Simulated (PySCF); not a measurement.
## GW calculation of C₂H₄O

- system: C₂H₄O, SMILES C1CO1
- method: QSGW (SOGGA11-X)/ma-def2-SVP, RKS (PySCF 2.14.0)

The geometry comes from this level: PBE0-D4/def2-TZVP.

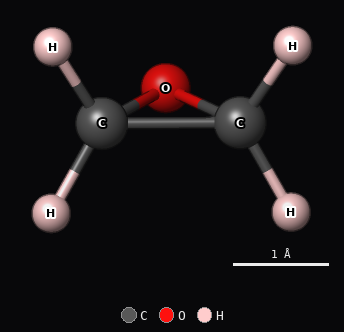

*The input geometry (ball-and-stick view, seen at a tilt).*

Bond lengths as drawn: C–C 1.46 Å, C–H 1.09 Å and C–O 1.42 Å.

### Input (job.py)
```python
# C1CO1
from pyscf import gto, dft
from pyscf.gw.qsgw import QSGW

mol = gto.M(
    atom='''
C     -0.604500    -0.272900    -0.303700
C      0.650000     0.164200     0.297000
O     -0.339900     1.100600    -0.086300
H     -0.619200    -0.584700    -1.344900
H     -1.378400    -0.703100     0.326900
H      0.797000     0.054800     1.368500
H      1.556200     0.173200    -0.303300
''',
    max_memory=1860,
    spin=0,
    verbose=3,
    charge=0,
    basis='ma-def2-svp',
)

myscf = dft.RKS(mol)
myscf.xc = 'hyb_gga_x_sogga11_x,gga_c_sogga11_x'
myscf.kernel()

energy = myscf.e_tot
print('E = %.10f Eh' % energy)

nocc = mol.nelec[0]
orbs = list(range(max(0, nocc - 4), min(mol.nao, nocc + 4)))
mygw = QSGW(myscf)
mygw.kernel()
print('orbital   mean field (eV)   quasiparticle (eV)')
for p in orbs:
    print('%4d %12.4f %12.4f' % (p + 1, myscf.mo_energy[p] * 27.211386, mygw.mo_energy[p] * 27.211386))
```

Hardware: 1 thread of Intel Xeon @ 2.70GHz, 189 GiB of memory available, shared host.

Run as:
```bash
OMP_NUM_THREADS=1 python job.py
```

### What the program printed
```
converged SCF energy = -153.620508890175
E = -153.6205088902 Eh

WARN: Even tempered Gaussians are generated as DF auxbasis for  O C H

orbital   mean field (eV)   quasiparticle (eV)
   9     -12.5368     -14.4185
  10     -12.0210     -14.0956
  11     -10.0661     -11.8633
  12      -9.1587     -10.8656
  13       0.8159       2.0944
  14       0.9929       2.1868
  15       1.2380       2.6463
  16       1.5427       2.9326
```

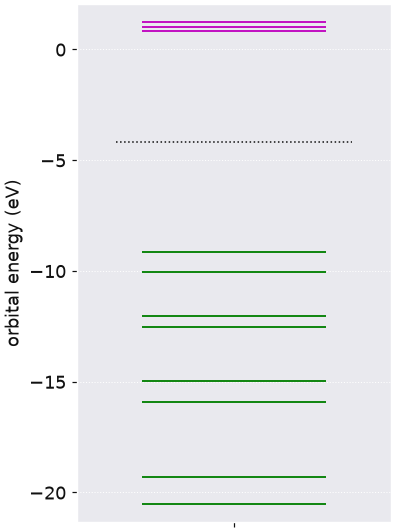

*Orbital energies near the frontier (SCF reference); the dotted line parts filled from empty levels, and levels within 0.02 eV of each other stand side by side.*

Highest filled −9.16 eV, lowest empty 0.82 eV, 9.98 eV apart.

### Key numbers

| quantity | value |
| --- | --- |
| outcome | converged |
| total energy | −153.620509 hartree |
| basis functions | 62 |
| HOMO of the SCF reference | −9.16 eV |
| LUMO of the SCF reference | 0.82 eV |
| wall time | 2.1 min |
| peak memory | 0.29 GiB |
